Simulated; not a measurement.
## C on Ag(111): change of the work function

Aim: the work function of Ag(111) at several coverages of C (fcc site), and the dipole that each adsorbate carries.

Method: plane-wave DFT, PBE, built-in PAW.

## Step 1: The structure

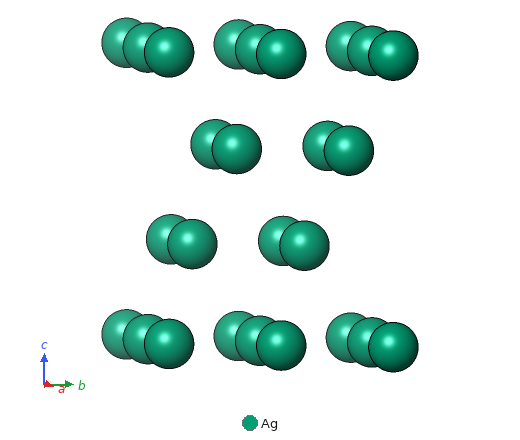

The cell as given, from the side, with the c axis up (silver teal). 2×2×1 cells are drawn. Some periodic images of atoms are drawn too.

The cell holds 4 atoms: 4 Ag. Cell: a = 2.892 Å, b = 2.892 Å, c = 25.084 Å, α = 90.0°, β = 90.0°, γ = 60.0°. Vacuum lies along c.

As a file:

```cif
data_structure
_symmetry_space_group_name_H-M 'P 1'
_symmetry_Int_Tables_number 1
_cell_length_a 2.8921
_cell_length_b 2.8921
_cell_length_c 25.0841
_cell_angle_alpha 90.000
_cell_angle_beta 90.000
_cell_angle_gamma 60.000
_cell_volume 181.70
loop_
_atom_site_label
_atom_site_type_symbol
_atom_site_fract_x
_atom_site_fract_y
_atom_site_fract_z
_atom_site_occupancy
Ag1 Ag 0.00000 0.00000 0.35879 1
Ag2 Ag 0.33333 0.33333 0.45293 1
Ag3 Ag 0.66667 0.66667 0.54707 1
Ag4 Ag 0.00000 0.00000 0.64121 1
```

## Step 2: The clean slab

The bare slab comes first, as the zero from which every change is counted. The two lowest layers are held at bulk places and the upper ones relax. The dipole correction removes the false field that a one-sided slab makes across the periodic vacuum, so each face gets a flat vacuum level of its own.

Input file input.yaml:

```yaml
crystal:
  lattice:
    - [2.8920667351, 0.0, 0.0]
    - [1.4460333675, 2.504603262, 0.0]
    - [0.0, 0.0, 25.084087803]
  atoms:
    - { symbol: Ag, position: [0.0, 0.0, 0.3587931947] }
    - { symbol: Ag, position: [0.3333333333, 0.3333333333, 0.4529310649] }
    - { symbol: Ag, position: [0.6666666667, 0.6666666667, 0.5470689351] }
    - { symbol: Ag, position: [0.0, 0.0, 0.6412068053] }
kpoints:
  mp_grid: { grid: [12, 12, 1] }
hamiltonian:
  xc: pbe
scf:
  occupations: { method: fermi_dirac, width: 0.1 }
  convergence: { dr2_threshold: 1.0e-08 }
efield:
  axis: 3
  dipole_correction: true
  ramp_position: 0.97
  ramp_width: 0.06
relax:
  f_tol: 0.02
  max_steps: 60
  constraints: [{ sites: [0, 1] }]
output:
  write_potential: true
  write_density: true
  volumetric_format: npy
```

Command:

```bash
> dft run input.yaml --threads 4 --pin off --max-ram 16384MiB --backend cpu --events-out ev --progress --plain --runs-dir out
```

Numbers of over 12 decimals in the logs are rounded to 6 here.

Log:

```text
Engine: dft, aarch64-unknown-linux-gnu
Pseudopotentials: kind: paw
Pseudopotential: Ag, paw, valence charge 19, recommended cutoff 420 eV (normal), Ag.paw
Functional definition: PBE
  parameter kappa = 0.804
  parameter beta = 0.066725
  exchange = pbe_x(kappa = kappa, mu = beta*pi^2/3)
  correlation = pbe_c(beta = beta)
Crystal: 4 atoms, lattice volume = 181.696 Å³
Basis set: ecut = 420 eV, 3551 PW (Γ), exchange–correlation on 40×40×360 points (8 copies of the dense FFT grid, shifted against one another)
Bands: 46, of which v1, the nominal top of the filled ones, is band 38 counted from 1 (37 counted from 0)
Symmetry: 6 space group operations
k-points: 19 of 144 (time reversal used)
Non-local potential: Ag, projectors of the file, l = 0: 3, l = 1: 2, l = 2: 2, l = 3: 1
PAW form: soft (Blöchl's): semilocal exchange-correlation on the pseudo side does not see the compensation charge
PAW one-centre angular grid: Ag, 590 points (default); XC on 64 Gauss nodes
Initial density: superposition of atomic densities (neutral atoms: chi_scale 0, normalization atom), corrected by the library's trained network
Initial wavefunctions: pseudopotential atomic-orbital guess
Functional: x = pbe(κ = 0.804, μ = 0.219515), c = pbe(β = 0.066725)
SCF iter   1: F=—  HF=-30361.536039 eV  |F-HF|=—  |Δ(HF+E_count)|=         —  Δρ=1.43e-3  dr2=2.13e-2  ethr=1.77e-3  p=0.000 e·Å  D=4.57e-14 V/Å  ΔV_dip=-0.00 eV  dr2_dipole=1.51e-9  V_vac-E_F(+/−)=4.39/4.39 eV  ⟨swp⟩=7.4  Hψ=3672  notcnv=0  defer=12
efield: sawtooth ramp at fractional position 0.9700 (set: `efield.ramp_position`, or a place that a band, a saddle search or an elastic batch's reference lends), width 0.0600; the density the first Hamiltonian is built on has a dipole p = 0.000 e·Å; the dipole correction subtracts the counter field D = 4.57e-14 V/Å, which shifts the + side's vacuum level by -0.00 eV against the − side's; the planar-averaged density in the ramp window peaks in size at 3.3e-6 e/Å³
preconditioner: auto → LDOS  [metal: Δε(μ)=0.132 eV  Ē_g=9.346 eV  σ=0.100 eV  W_gap=0.32  n_scr=18 (ndim 8)  ℏωp=18.3 eV  f_vac=0.583  D(μ)=0.82/eV (n_scr^D=6)  β→1.0]
SCF iter   2: F=—  HF=-30361.540493 eV  |F-HF|=—  |Δ(HF+E_count)|=   4.45e-3  Δρ=1.71e-3  dr2=1.09e-2  ethr=2.80e-5  p=-0.000 e·Å  D=-9.70e-6 V/Å  ΔV_dip=0.00 eV  dr2_dipole=2.53e-10  V_vac-E_F(+/−)=4.43/4.43 eV  ⟨swp⟩=2.2  Hψ=1740  notcnv=0  defer=25
SCF iter   3: F=—  HF=-30361.538911 eV  |F-HF|=—  |Δ(HF+E_count)|=   1.58e-3  Δρ=5.15e-4  dr2=3.96e-4  ethr=1.43e-5  p=-0.000 e·Å  D=-2.39e-6 V/Å  ΔV_dip=0.00 eV  dr2_dipole=6.30e-10  V_vac-E_F(+/−)=4.45/4.45 eV  ⟨swp⟩=2.0  Hψ=1312  notcnv=0  defer=25
SCF iter   4: F=—  HF=-30361.538844 eV  |F-HF|=—  |Δ(HF+E_count)|=   6.66e-5  Δρ=7.08e-5  dr2=1.22e-5  ethr=5.20e-7  p=-0.000 e·Å  D=-1.65e-6 V/Å  ΔV_dip=0.00 eV  dr2_dipole=2.09e-10  V_vac-E_F(+/−)=4.45/4.45 eV  ⟨swp⟩=3.2  Hψ=1672  notcnv=0  defer=25
SCF iter   5: F=—  HF=-30361.538814 eV  |F-HF|=—  |Δ(HF+E_count)|=   3.00e-5  Δρ=2.65e-5  dr2=1.77e-6  ethr=1.60e-8  p=-0.000 e·Å  D=-4.88e-8 V/Å  ΔV_dip=0.00 eV  dr2_dipole=3.15e-12  V_vac-E_F(+/−)=4.45/4.45 eV  ⟨swp⟩=2.6  Hψ=1527  notcnv=0  defer=25
SCF iter   6: F=—  HF=-30361.538866 eV  |F-HF|=—  |Δ(HF+E_count)|=   5.23e-5  Δρ=9.20e-6  dr2=1.40e-7  ethr=2.33e-9  p=0.000 e·Å  D=9.44e-8 V/Å  ΔV_dip=-0.00 eV  dr2_dipole=1.07e-12  V_vac-E_F(+/−)=4.46/4.46 eV  ⟨swp⟩=2.2  Hψ=1220  notcnv=0  defer=25
SCF iter   7: F=—  HF=-30361.538866 eV  |F-HF|=—  |Δ(HF+E_count)|=   3.56e-8  Δρ=3.14e-6  dr2=2.09e-8  ethr=1.84e-10  p=0.000 e·Å  D=3.04e-8 V/Å  ΔV_dip=-0.00 eV  dr2_dipole=1.25e-13  V_vac-E_F(+/−)=4.46/4.46 eV  ⟨swp⟩=2.4  Hψ=1586  notcnv=0  defer=25
SCF iter   8: F=-30361.538866 eV  HF=-30361.538866 eV  |F-HF|=2.75e-9  |Δ(HF+E_count)|=   5.33e-9  Δρ=6.78e-7  dr2=5.64e-10  ethr=1.32e-11  p=-0.000 e·Å  D=-8.55e-9 V/Å  ΔV_dip=0.00 eV  dr2_dipole=6.95e-15  V_vac-E_F(+/−)=4.46/4.46 eV  ⟨swp⟩=8.7  Hψ=5198  notcnv=0
SCF 1 converged in 8 iterations: F = -30361.538866 eV  dr2 = 5.64e-10
  greatest PAW one-centre occupation: 1.000 electrons in one spin orbital (limit 2), on the Ag atom at site 1 (counted from 0), in its partial waves of l = 0
relax step   1: F+E_penalty+E_count = -30361.53886649 eV  Δ(F+E_penalty+E_count) = +0.000e0 eV  max|allowed force component| = 1.394e-1 eV/Å  Δτ_max = 0.0000 Å  (8 SCF iters, accepted)
Initial density: handed on by an earlier stage of this run
Initial wavefunctions: those handed on with the density
iter 1 solved again at ethr=1.65e-5 eV; its pass at ethr=3.10e-3 eV (dr2=1.25e-2 eV) is discarded
SCF iter   1: F=—  HF=-30361.545702 eV  |F-HF|=—  |Δ(HF+E_count)|=         —  Δρ=2.56e-3  dr2=1.12e-2  ethr=1.65e-5  p=-0.000 e·Å  D=-2.89e-8 V/Å  ΔV_dip=0.00 eV  dr2_dipole=8.08e-5  V_vac-E_F(+/−)=4.45/4.45 eV  ⟨swp⟩=2.0  Hψ=3443  notcnv=0  defer=33
efield: sawtooth ramp at fractional position 0.9700 (set: `efield.ramp_position`, or a place that a band, a saddle search or an elastic batch's reference lends), width 0.0600; the density the first Hamiltonian is built on has a dipole p = -0.000 e·Å; the dipole correction subtracts the counter field D = -2.89e-8 V/Å, which shifts the + side's vacuum level by +0.00 eV against the − side's; the planar-averaged density in the ramp window peaks in size at 6.5e-7 e/Å³
preconditioner: auto → LDOS  [metal: Δε(μ)=0.209 eV  Ē_g=9.267 eV  σ=0.100 eV  W_gap=0.48  n_scr=18 (ndim 8)  ℏωp=18.3 eV  f_vac=0.579  D(μ)=0.92/eV (n_scr^D=6)  β→1.0]
SCF iter   2: F=—  HF=-30361.545730 eV  |F-HF|=—  |Δ(HF+E_count)|=   2.81e-5  Δρ=2.20e-3  dr2=1.62e-2  ethr=1.47e-5  p=0.001 e·Å  D=1.26e-3 V/Å  ΔV_dip=-0.03 eV  dr2_dipole=1.53e-3  V_vac-E_F(+/−)=4.40/4.43 eV  ⟨swp⟩=2.1  Hψ=1485  notcnv=0  defer=33
SCF iter   3: F=—  HF=-30361.542249 eV  |F-HF|=—  |Δ(HF+E_count)|=   3.48e-3  Δρ=4.16e-4  dr2=3.20e-4  ethr=1.47e-5  p=-0.002 e·Å  D=-1.87e-3 V/Å  ΔV_dip=0.05 eV  dr2_dipole=4.02e-5  V_vac-E_F(+/−)=4.49/4.44 eV  ⟨swp⟩=2.0  Hψ=1399  notcnv=0  defer=33
SCF iter   4: F=—  HF=-30361.542227 eV  |F-HF|=—  |Δ(HF+E_count)|=   2.28e-5  Δρ=2.30e-4  dr2=1.11e-4  ethr=4.21e-7  p=-0.001 e·Å  D=-1.01e-3 V/Å  ΔV_dip=0.03 eV  dr2_dipole=2.23e-7  V_vac-E_F(+/−)=4.47/4.44 eV  ⟨swp⟩=2.2  Hψ=1528  notcnv=0  defer=33
SCF iter   5: F=—  HF=-30361.542207 eV  |F-HF|=—  |Δ(HF+E_count)|=   1.94e-5  Δρ=3.25e-5  dr2=3.43e-6  ethr=1.46e-7  p=-0.001 e·Å  D=-1.14e-3 V/Å  ΔV_dip=0.03 eV  dr2_dipole=7.58e-7  V_vac-E_F(+/−)=4.47/4.44 eV  ⟨swp⟩=2.0  Hψ=1327  notcnv=0  defer=33
SCF iter   6: F=—  HF=-30361.542212 eV  |F-HF|=—  |Δ(HF+E_count)|=   4.87e-6  Δρ=1.26e-5  dr2=2.99e-7  ethr=4.51e-9  p=-0.001 e·Å  D=-1.17e-3 V/Å  ΔV_dip=0.03 eV  dr2_dipole=8.71e-9  V_vac-E_F(+/−)=4.47/4.44 eV  ⟨swp⟩=2.0  Hψ=1297  notcnv=0  defer=33
SCF iter   7: F=—  HF=-30361.542212 eV  |F-HF|=—  |Δ(HF+E_count)|=   9.44e-8  Δρ=3.85e-6  dr2=3.52e-8  ethr=3.94e-10  p=-0.001 e·Å  D=-1.17e-3 V/Å  ΔV_dip=0.03 eV  dr2_dipole=4.22e-12  V_vac-E_F(+/−)=4.47/4.44 eV  ⟨swp⟩=2.0  Hψ=1501  notcnv=0  defer=33
SCF iter   8: F=-30361.542212 eV  HF=-30361.542212 eV  |F-HF|=2.94e-9  |Δ(HF+E_count)|=   2.53e-8  Δρ=8.96e-7  dr2=1.21e-9  ethr=1.32e-11  p=-0.001 e·Å  D=-1.16e-3 V/Å  ΔV_dip=0.03 eV  dr2_dipole=2.56e-11  V_vac-E_F(+/−)=4.47/4.44 eV  ⟨swp⟩=9.0  Hψ=5308  notcnv=0
SCF 2 converged in 8 iterations: F = -30361.542212 eV  dr2 = 1.21e-9
relax step   2: F+E_penalty+E_count = -30361.54221217 eV  Δ(F+E_penalty+E_count) = -3.346e-3 eV  max|allowed force component| = 5.879e-2 eV/Å  Δτ_max = 0.1208 Å  (8 SCF iters, accepted)
SCF iter   1: F=—  HF=-30361.543984 eV  |F-HF|=—  |Δ(HF+E_count)|=         —  Δρ=9.71e-4  dr2=1.77e-3  ethr=2.01e-5  p=-0.001 e·Å  D=-1.16e-3 V/Å  ΔV_dip=0.03 eV  dr2_dipole=5.25e-5  V_vac-E_F(+/−)=4.48/4.45 eV  ⟨swp⟩=3.8  Hψ=2048  notcnv=0  defer=33
efield: sawtooth ramp at fractional position 0.9700 (set: `efield.ramp_position`, or a place that a band, a saddle search or an elastic batch's reference lends), width 0.0600; the density the first Hamiltonian is built on has a dipole p = -0.001 e·Å; the dipole correction subtracts the counter field D = -1.16e-3 V/Å, which shifts the + side's vacuum level by +0.03 eV against the − side's; the planar-averaged density in the ramp window peaks in size at 7.8e-7 e/Å³
preconditioner: auto → LDOS  [metal: Δε(μ)=0.206 eV  Ē_g=9.288 eV  σ=0.100 eV  W_gap=0.47  n_scr=18 (ndim 8)  ℏωp=18.3 eV  f_vac=0.581  D(μ)=0.89/eV (n_scr^D=6)  β→1.0]
SCF iter   2: F=—  HF=-30361.544011 eV  |F-HF|=—  |Δ(HF+E_count)|=   2.63e-5  Δρ=9.28e-4  dr2=2.53e-3  ethr=2.33e-6  p=-0.002 e·Å  D=-1.70e-3 V/Å  ΔV_dip=0.04 eV  dr2_dipole=3.84e-5  V_vac-E_F(+/−)=4.50/4.46 eV  ⟨swp⟩=2.7  Hψ=1897  notcnv=0  defer=33
SCF iter   3: F=—  HF=-30361.543427 eV  |F-HF|=—  |Δ(HF+E_count)|=   5.84e-4  Δρ=1.90e-4  dr2=6.10e-5  ethr=2.33e-6  p=-0.001 e·Å  D=-6.14e-4 V/Å  ΔV_dip=0.02 eV  dr2_dipole=4.87e-6  V_vac-E_F(+/−)=4.47/4.45 eV  ⟨swp⟩=2.0  Hψ=1396  notcnv=0  defer=33
SCF iter   4: F=—  HF=-30361.543410 eV  |F-HF|=—  |Δ(HF+E_count)|=   1.72e-5  Δρ=8.92e-5  dr2=1.40e-5  ethr=8.03e-8  p=-0.001 e·Å  D=-8.67e-4 V/Å  ΔV_dip=0.02 eV  dr2_dipole=8.57e-9  V_vac-E_F(+/−)=4.47/4.45 eV  ⟨swp⟩=2.5  Hψ=1546  notcnv=0  defer=33
SCF iter   5: F=—  HF=-30361.543410 eV  |F-HF|=—  |Δ(HF+E_count)|=   3.08e-7  Δρ=1.46e-5  dr2=9.73e-7  ethr=1.84e-8  p=-0.001 e·Å  D=-8.27e-4 V/Å  ΔV_dip=0.02 eV  dr2_dipole=2.54e-7  V_vac-E_F(+/−)=4.47/4.45 eV  ⟨swp⟩=2.0  Hψ=1332  notcnv=0  defer=33
SCF iter   6: F=—  HF=-30361.543462 eV  |F-HF|=—  |Δ(HF+E_count)|=   5.22e-5  Δρ=4.76e-6  dr2=6.37e-8  ethr=1.28e-9  p=-0.001 e·Å  D=-8.00e-4 V/Å  ΔV_dip=0.02 eV  dr2_dipole=9.85e-9  V_vac-E_F(+/−)=4.47/4.45 eV  ⟨swp⟩=2.0  Hψ=1200  notcnv=0  defer=33
SCF iter   7: F=—  HF=-30361.543462 eV  |F-HF|=—  |Δ(HF+E_count)|=   2.80e-8  Δρ=1.89e-6  dr2=1.05e-8  ethr=1.32e-11  p=-0.001 e·Å  D=-7.97e-4 V/Å  ΔV_dip=0.02 eV  dr2_dipole=1.65e-11  V_vac-E_F(+/−)=4.47/4.45 eV  ⟨swp⟩=9.1  Hψ=5615  notcnv=0
SCF iter   8: F=-30361.543462 eV  HF=-30361.543462 eV  |F-HF|=1.11e-9  |Δ(HF+E_count)|=   4.10e-9  Δρ=4.63e-7  dr2=2.69e-10  ethr=1.32e-11  p=-0.001 e·Å  D=-7.96e-4 V/Å  ΔV_dip=0.02 eV  dr2_dipole=1.32e-13  V_vac-E_F(+/−)=4.47/4.45 eV  ⟨swp⟩=8.2  Hψ=5047  notcnv=0
SCF 3 converged in 8 iterations: F = -30361.543462 eV  dr2 = 2.69e-10
relax step   3: F+E_penalty+E_count = -30361.54346218 eV  Δ(F+E_penalty+E_count) = -1.250e-3 eV  max|allowed force component| = 3.526e-3 eV/Å  Δτ_max = 0.0437 Å  (8 SCF iters, accepted)
NSCF: frozen V_eff on 19 k-points
the band table was solved once a step of the walk had ended and its energy, with any forces and stress, was formed, with the checks that follow a solve (4634 applications of the Hamiltonian). They found nothing against the state; the energy, forces and stress were not computed again (output.eigenvalues in the input reference)
SCF converged after 8 iterations
Free energy (F): -30361.543462 eV
Harris-Foulkes:  -30361.543462 eV  (|F-HF|=1.11e-9)
Internal energy: -30361.511446 eV  (E = F + TS)
E sigma→0 (E₀):  -30361.527454 eV
Entropy (-TS):   -0.032016 eV (-8.004 meV/atom)
Fermi energy:    3.774940 eV
Dipole field:    D = -0.000797 V/Å  (p = -0.000800 e·Å, saw-weighted, corrected)
Work function:   Φ+ = 4.4694 eV   Φ− = 4.4494 eV
Levels:          The Fermi level and band energies are counted from a zero that moves with the ramp; work functions are not
--- Per-component energies (eV) ---
  E_band       = -1960.547775
  E_kinetic    = 2109.099075
  E_local      = -128020.276560  (includes V_loc(G=0)·N_el)
  E_nonlocal   = 320.756910
  E_hartree    = 63107.808631
  E_xc         = -738.272180
  E_vxc        = -937.843934  (∫ρ·V_xc dr)
  E_paw        = -15609.056265  (= ΣΔE_a)
  E_vpaw       = -1647.903651  (= ΣTr[D̂ρ^β])
  E_aug_tail   = 0.001306  (compensation charges beyond the density's cutoff)
  E_efield     = 0.000000  (sawtooth field / dipole correction)
  E_vefield    = 0.001582  (∫n·V_field dr)
  E_ewald      = 48468.427637
  E_smearing   = -0.032016  (= −TS)
  E_closure    = 0.000000  (closes the sum)
  Σ components = -30361.543462   (vs F -30361.543462, Δ=0.00e0)
--- Forces (eV/Å), atoms counted from 1 ---
  atom   1  Ag    -0.00000000     0.00000000    -0.13252268
  atom   2  Ag     0.00000000    -0.00000000     0.12981903
  atom   3  Ag    -0.00000000    -0.00000000     0.00352622
  atom   4  Ag    -0.00000000    -0.00000000    -0.00082124
  max |Σ_I F_I| component: 1.33e-6 eV/Å
--- Band table (eV; the first three rows and the last of 19) ---
  k-point 0: bands = [... 34 lower, 0.3804, 0.4880, 0.4880, 0.7234, 0.7234, 2.7357, 3.9494, 7.7601, ... 4 higher]
  k-point 1: bands = [... 34 lower, 0.3192, 0.4035, 0.4876, 0.7293, 1.0045, 3.0032, 4.3438, 7.8970, ... 4 higher]
  k-point 2: bands = [... 34 lower, 0.1786, 0.4121, 0.4831, 0.7430, 1.5725, 3.6517, 5.3129, 8.3086, ... 4 higher]
  k-point 18: bands = [... 34 lower, 0.6631, 0.6714, 7.1502, 7.3285, 7.3357, 8.0731, 8.0825, 8.4313, ... 4 higher]
--- Relaxed structure (3 steps of the walk, 3 accepted, 0 SCFs on fresh bases) ---
  F+E_penalty+E_count = -30361.54346218 eV   max|allowed force component| = 3.526e-3 eV/Å
  atoms:
    - { symbol: Ag, position: [0.0, 0.0, 0.3587931947] }
    - { symbol: Ag, position: [0.333333, 0.333333, 0.452931] }
    - { symbol: Ag, position: [0.666667, 0.666667, 0.548158] }
    - { symbol: Ag, position: [2.5445413763024496e-18, -1.1400015482013495e-18, 0.644283] }
```

The job ended after 8.9 s (4 threads of Arm Neoverse V2, shared host; peak memory 0.51 GiB).

Step by step:

```
step  energy less that of the first step (eV)  largest force component (eV/Å)
   1                                   0.0000                          0.1394
   2                                  -0.0033                          0.0588
   3                                  -0.0046                          0.0035
```

The run keeps the 6 symmetry operations that it works with, so distortions that break them were not tested.

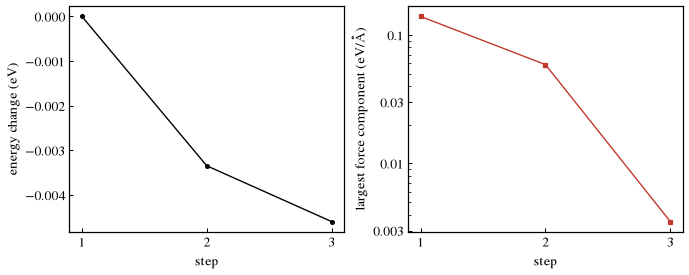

Energy and largest force along the relaxation.

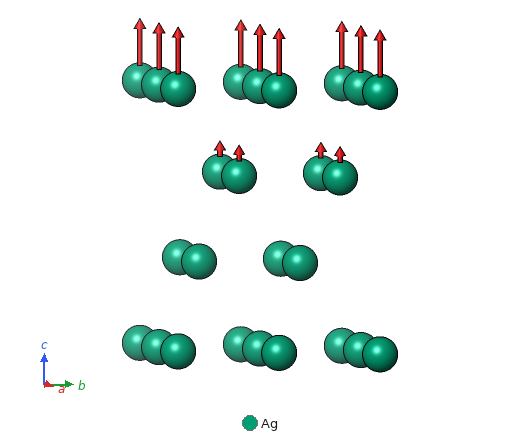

Displacements in the relaxation, exaggerated; the longest in the cell stands for 0.08 Å. 2×2×1 cells are drawn. Some periodic images of atoms are drawn too.

The atoms that moved most (Å):

```
atom     dx     dy     dz  length
 Ag4  0.000  0.000  0.077   0.077
 Ag3  0.000  0.000  0.027   0.027
```

This step gave:

```
energy at zero smearing   : -30361.5275 eV
work function, upper face : 4.469 eV
dipole along the normal   : -8.00e-4 e·Å
```

Running mean over 2.361 Å of the planar mean; the ramp of the sawtooth is left out. Table of electron's electrostatic potential energy less the Fermi level by z:

```
z (Å)  electron's electrostatic potential energy less the Fermi level (eV)
    4                                                                 4.45
    5                                                                 4.44
    6                                                                 4.38
    7                                                                 3.48
    8                                                                -2.25
    9                                                                -5.85
   10                                                                -6.03
   11                                                                -6.05
   12                                                                -5.92
   13                                                                -5.89
   14                                                                -5.97
   15                                                                -5.68
   16                                                                -5.86
   17                                                                -3.28
   18                                                                 2.97
   19                                                                 4.36
   20                                                                 4.46
   21                                                                 4.47
   22                                                                 4.47
```

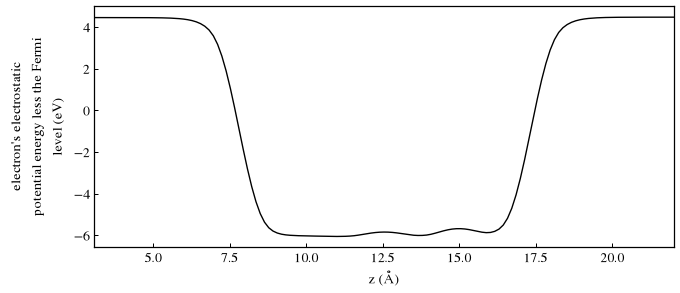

Electron's electrostatic potential energy less the Fermi level, plotted against z.

The relaxation took 3 steps and lowered the energy by 0.0046 eV; the largest force on the free atoms ends at 0.0035 eV/Å.

The work function of the upper face is 4.47 eV.

(Continued in part 2 of 4.)

[Logs are printed without paths, hosts, clocks, repeated set-up lines and the standing remarks that a program may print on its own settings, such as how far it seeks lower states.]

[Hosts, paths, dates, database ids (printed as entryN), source tags and the programs' standing remarks are cut or masked in the printed files.]

[Maps of the electrostatic potential energy from the program leave out the sawtooth potential of an applied field or a dipole correction, so their vacuum need not be flat; planar profiles and work functions include it.]
